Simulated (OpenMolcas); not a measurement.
## TiNH2Cl3: single-point calculation (part 1 of 2)

- system: TiNH2Cl3, SMILES [NH2][Ti]([Cl])([Cl])[Cl]
- method: CCSD(T)/def2-SVP, RHF (OpenMolcas 26.06)

A bond length was changed on purpose from its optimised value. The run did not end well.

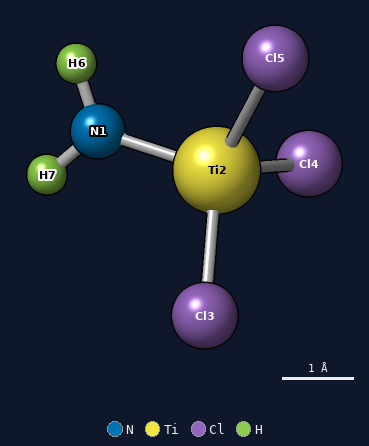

Figure 1. The input geometry (ball-and-stick view, seen at a tilt; atoms are numbered from 1 in the order of the input). Sticks mark near contacts. Bond lengths as drawn: Cl–Ti 2.18 to 2.51 Å, H–N 1.01 Å and N–Ti 1.84 Å.

Input:
```
* Cl3H2NTi CCSD(T)

&gateway
  baslib=$CurrDir
  coord=mol.xyz
  basis=def2-SVP
  group=NoSym

&seward
  high

&scf
  thresholds=1e-10 1e-07 1e-07 1e-05
  prorbitals=1 1

&chcc
  frozen=21
  threshold=1e-08
  maxiterations=80

&cht3
  frozen=21
```

File mol.xyz:
```
7

N     -0.798855     0.234781     0.992424
Ti     0.293545    -0.518119    -0.279776
Cl     1.800045    -1.686919     0.779024
Cl    -0.893855    -1.839519    -1.563476
Cl     1.232300     1.358700    -1.654500
H     -1.322655     1.089881     0.858524
H     -0.984155    -0.175919     1.898224
```

Launch command:
```bash
export MOLCAS_MEM=1860
pymolcas mol.inp > mol.log
```

Output:
```
--- Start Module: gateway ---

                                              &GATEWAY

                       available to each process: 1.9 GB of memory, 1 thread

 Basis Set     1 Label: N.DEF2-SVP
 Basis set is read from library:.
 basistype.tbl is not found

 Basis Set     2 Label: TI.DEF2-SVP
 Basis set is read from library:.
 basistype.tbl is not found

 Basis Set     3 Label: CL.DEF2-SVP
 Basis set is read from library:.
 basistype.tbl is not found

 Basis Set     4 Label: H.DEF2-SVP
 Basis set is read from library:.
 basistype.tbl is not found

++    Symmetry information:
      ---------------------

                    Character Table for C1

                             E
                    a        1  x, y, xy, Rz, z, xz, Ry, yz, Rx, I
--

++    Basis set information:
      ----------------------

      Basis set label: N.DEF2-SVP.........

      Electronic valence basis set:
      ------------------
      Associated Effective Charge   7.000000 au
      Associated Actual Charge      7.000000 au
      Nuclear Model: Point charge

      Shell  nPrim  nBasis  Cartesian Spherical Contaminant
         s       7       3        X
         p       4       2        X
         d       1       1                 X

      Basis set label: TI.DEF2-SVP.........

      Electronic valence basis set:
      ------------------
      Associated Effective Charge  22.000000 au
      Associated Actual Charge     22.000000 au
      Nuclear Model: Point charge

      Shell  nPrim  nBasis  Cartesian Spherical Contaminant
         s      14       5        X
         p       9       3        X
         d       5       2                 X
         f       1       1                 X

      Basis set label: CL.DEF2-SVP.........

      Electronic valence basis set:
      ------------------
      Associated Effective Charge  17.000000 au
      Associated Actual Charge     17.000000 au
      Nuclear Model: Point charge

      Shell  nPrim  nBasis  Cartesian Spherical Contaminant
         s      10       4        X
         p       7       3        X
         d       1       1                 X

      Basis set label: H.DEF2-SVP.........

      Electronic valence basis set:
      ------------------
      Associated Effective Charge   1.000000 au
      Associated Actual Charge      1.000000 au
      Nuclear Model: Point charge

      Shell  nPrim  nBasis  Cartesian Spherical Contaminant
         s       4       2        X
         p       1       1        X
--

++    Molecular structure info:
      -------------------------

                    ************************************************
                    **** Cartesian Coordinates / bohr, angstrom ****
                    ************************************************

     Center  Label                x              y              z                     x              y              z
        1      N1              -1.509617       0.443672       1.875410             -0.798855       0.234781       0.992424
        2      TI2              0.554720      -0.979103      -0.528700              0.293545      -0.518119      -0.279776
        3      CL3              3.401592      -3.187815       1.472142              1.800045      -1.686919       0.779024
        4      CL4             -1.689141      -3.476187      -2.954541             -0.893855      -1.839519      -1.563476
        5      CL5              2.328710       2.567571      -3.126552              1.232300       1.358700      -1.654500
        6      H6              -2.499456       2.059577       1.622375             -1.322655       1.089881       0.858524
        7      H7              -1.859783      -0.332439       3.587123             -0.984155      -0.175919       1.898224

                    ***************************************
                    *    InterNuclear Distances / bohr    *
                    ***************************************

               1 N1            2 TI2           3 CL3           4 CL4           5 CL5           6 H6
    1 N1       0.000000
    2 TI2      3.473545        0.000000
    3 CL3      6.121299        4.121463        0.000000
    4 CL4      6.223018        4.141865        6.752351        0.000000
    5 CL5      6.653068        4.740756        7.444698        7.259457        0.000000
    6 H6       1.911794        4.815463        7.898104        7.228379        6.791285        0.000000
    7 H7       1.911787        4.815392        6.348889        7.259866        8.427750        3.160879

               7 H7
    7 H7       0.000000

                    *******************************************
                    *    InterNuclear Distances / angstrom    *
                    *******************************************

               1 N1            2 TI2           3 CL3           4 CL4           5 CL5           6 H6
    1 N1       0.000000
    2 TI2      1.838121        0.000000
    3 CL3      3.239252        2.180984        0.000000
    4 CL4      3.293079        2.191781        3.573190        0.000000
    5 CL5      3.520652        2.508700        3.939565        3.841539        0.000000
    6 H6       1.011678        2.548233        4.179497        3.825093        3.593793        0.000000
    7 H7       1.011674        2.548196        3.359687        3.841756        4.459773        1.672665

               7 H7
    7 H7       0.000000

                    **************************************
                    *    Valence Bond Angles / degree    *
                    **************************************
                          Atom centers                 Phi
                      6 H6       1 N1       7 H7       111.52
--

            Nuclear Potential Energy            512.96693127 au

--- Stop Module: gateway /rc=_RC_ALL_IS_WELL_ ---

--- Start Module: seward ---

                                              &SEWARD

                       available to each process: 1.9 GB of memory, 1 thread

               SEWARD will generate:
                  Multipole Moment integrals up to order  2
                  Kinetic Energy integrals
                  Nuclear Attraction integrals (point charge)
                  One-Electron Hamiltonian integrals
                  Velocity integrals
                  Orbital angular momentum around (  0.8431  -1.0792  -0.9179 )
                  Velocity quadrupole around (  0.8431  -1.0792  -0.9179 )
                  Cholesky decomposed two-electron repulsion integrals
                   - CD Threshold:   1.00E-08

                   Integrals are discarded if absolute value <: 1.00E-40
                   Integral cutoff threshold is set to       <: 1.00E-40

            Nuclear Potential Energy            512.96693127 au

      Basis set specifications :
      Symmetry species         a
      Basis functions          109

--- Stop Module: seward /rc=_RC_ALL_IS_WELL_ ---
--- Module seward spent 6 seconds ---

--- Start Module: scf ---

                                                &SCF

                       available to each process: 1.9 GB of memory, 1 thread

++    Input section:
      --------------

      Header of the integral files:

      Cartesian coordinates in angstrom:
      -----------------------------------------------------
      No.  Label        X            Y            Z
      -----------------------------------------------------
       1   N1        -0.79885500   0.23478100   0.99242400
       2   TI2        0.29354500  -0.51811900  -0.27977600
       3   CL3        1.80004500  -1.68691900   0.77902400
       4   CL4       -0.89385500  -1.83951900  -1.56347600
       5   CL5        1.23230000   1.35870000  -1.65450000
       6   H6        -1.32265500   1.08988100   0.85852400
       7   H7        -0.98415500  -0.17591900   1.89822400
      -----------------------------------------------------
      Nuclear repulsion energy =  512.96693127
--

++    Orbital specifications:
      -----------------------

      Symmetry species               1
                                     a
      Frozen orbitals                0
      Occupied orbitals             41
      Secondary orbitals            68
      Deleted orbitals               0
      Total number of orbitals     109
      Number of basis functions    109
--

      Molecular charge                           0.000

++    Optimization specifications:
      ----------------------------

      SCF Algorithm: LK-Cholesky
      LK screening threshold:                     4.50E-02
      Local-Exchange (LK) algorithm.
       - the density matrix is decomposed
      The actual AO density is used
      Number of density matrices in core                 5
      Maximum number of NDDO SCF iterations            400
      Maximum number of HF SCF iterations              400
      Threshold for SCF energy change             1.00E-10
      Threshold for density matrix                1.00E-07
      Threshold for Fock matrix                   1.00E-07
      Threshold for linear dependence             1.00E-09
      Threshold at which DIIS is turned on        1.50E-01
      Maximum depth in the DIIS procedure                5
      Maximum depth in the BFGS Hessian update          30
      Threshold at which QNR/C2DIIS is turned on  7.50E-02
      Threshold for Norm(delta) (QNR/C2DIIS)      1.00E-05
      All orbitals punched on: SCFORB
--

      Input vectors read from INPORB
      Orbital file label: *Guess orbitals

++ Convergence information
                                   SCF        iterations: Energy and convergence statistics

Iter     Tot. SCF        One-elec.       Two-elec.     Energy      Max Dij or  Max Fij      DNorm      TNorm      AccCon     Time
         Energy          Energy          Energy        Change      Delta Norm                                                in Sec.

 The total and one-electron energies are shifted by a value of      2000. a.u.

   1  -281.643888207 -2170.378910036  1375.768090554   0.00E+00    2.95E-01*   1.19E-01*    1.43E+01   3.19E+02   None         1.
   2  -281.994264649 -2158.060374423  1363.099178499  -3.50E-01*   3.09E-01*   5.97E-02*    1.43E+01   3.17E+02   EDIIS        1.
   3  -281.910155791 -2170.469542091  1375.592455025   8.41E-02*   5.46E-02*   4.82E-02*    1.43E+01   3.19E+02   EDIIS        1.
   4  -282.118455955 -2162.884246336  1367.798859106  -2.08E-01*   4.13E-02*   1.06E-02*    1.43E+01   3.18E+02   c2DIIS       1.
   5  -282.121153340 -2163.011673816  1367.923589202  -2.70E-03*   2.39E-02*   8.57E-03*    1.43E+01   3.18E+02   QNRc2DIIS    1.
   6  -282.121737322 -2162.792387407  1367.703718810  -5.84E-04*   1.28E-02*   5.18E-03*    1.43E+01   3.17E+02   QNRc2DIIS    1.
   7  -282.122147986 -2162.989673253  1367.900593992  -4.11E-04*   8.84E-03*   1.14E-03*    1.43E+01   3.18E+02   QNRc2DIIS    1.
   8  -282.122183622 -2162.927323041  1367.838208144  -3.56E-05*   2.74E-03*   9.33E-04*    1.43E+01   3.17E+02   QNRc2DIIS    1.
   9  -282.122204967 -2162.970167635  1367.881031393  -2.13E-05*   2.04E-03*   3.30E-04*    1.43E+01   3.18E+02   QNRc2DIIS    1.
  10  -282.122207568 -2162.970395367  1367.881256523  -2.60E-06*   5.56E-04*   7.90E-05*    1.43E+01   3.18E+02   QNRc2DIIS    1.
  11  -282.122207803 -2162.971670211  1367.882531133  -2.34E-07*   2.03E-04*   2.85E-05*    1.43E+01   3.18E+02   QNRc2DIIS    1.
  12  -282.122207850 -2162.971308762  1367.882169637  -4.76E-08*   9.41E-05*   1.06E-05*    1.43E+01   3.18E+02   QNRc2DIIS    1.
  13  -282.122207857 -2162.971201500  1367.882062368  -6.73E-09*   3.47E-05*   2.65E-06*    1.43E+01   3.18E+02   QNRc2DIIS    1.
  14  -282.122207858 -2162.971276301  1367.882137168  -7.42E-10*   8.61E-06    4.66E-07*    1.43E+01   3.18E+02   QNRc2DIIS    1.
  15  -282.122207858 -2162.971262549  1367.882123417  -1.41E-11    4.57E-06    5.30E-07*    1.43E+01   3.18E+02   QNRc2DIIS    1.
  16  -282.122207858 -2162.971256148  1367.882117016  -1.27E-11    6.41E-07    1.06E-07*    1.43E+01   3.18E+02   QNRc2DIIS    1.
  17  -282.122207858 -2162.971252559  1367.882113426  -9.09E-13    2.59E-07    3.25E-08     1.43E+01   3.18E+02   QNRc2DIIS    1.

       Convergence after  17 Iterations
--

 *****************************************************************************************************************************
 *                                             SCF/KS-DFT Program, Final results                                             *
 *                                                       Final Results                                                       *
 *****************************************************************************************************************************
```

The OpenMolcas run behind this (7 atoms in its input) lasted 20 min of wall time on one thread of AMD EPYC 7R43 (Zen 3). The host was shared with other jobs, which can slow a run.
